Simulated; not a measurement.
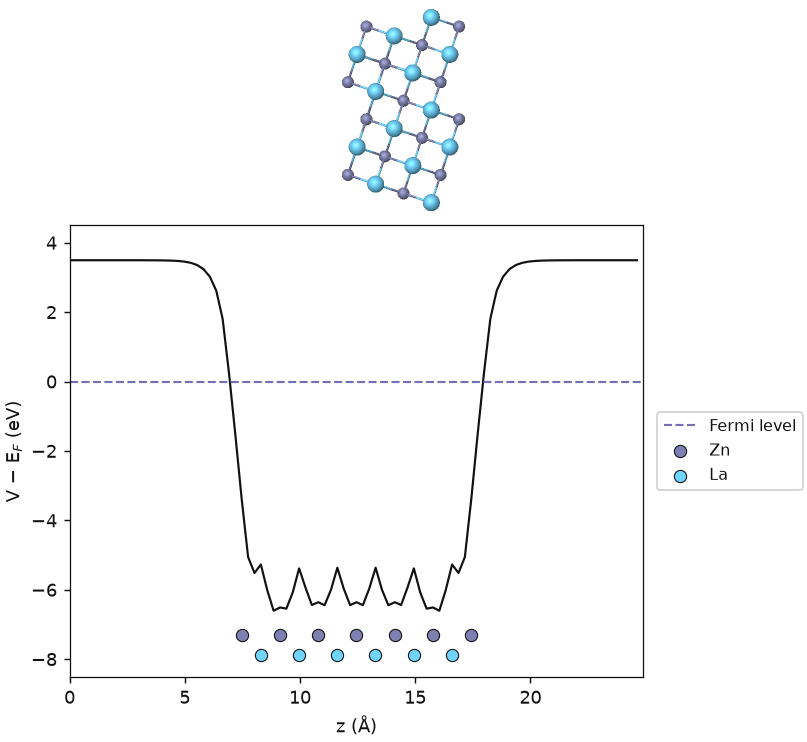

Plane-averaged electrostatic potential energy of an electron across the slab; circles at the bottom mark the heights of the atoms. The structure is drawn too.

Structure: a (210) slab cut from LaZn (Pm-3m), unrelaxed, of composition La₆Zn₇ (not the bulk's), ended by Zn planes, 13 atoms in the cell.

DFT PBEsol, scalar-relativistic, plane waves, PAW, no spin polarisation, 9×5×1 k mesh, 420 eV cutoff.

Question: What is the work function?

Answer: The work function is 3.49 eV, the same on both faces. The two vacuum levels agree, so the slab has no net dipole along its normal.

Question: How thick are slab and vacuum?

Answer: The outermost atoms are 9.9 Å apart, which leaves 15.0 Å of vacuum in a cell 24.9 Å high.

Time and hardware: the PBEsol single point behind this (13 atoms in its input) took 54 s (wall time) on 4 threads of Arm Neoverse V2, with a peak memory of 2 GiB. The host was shared, and the program was a development build.
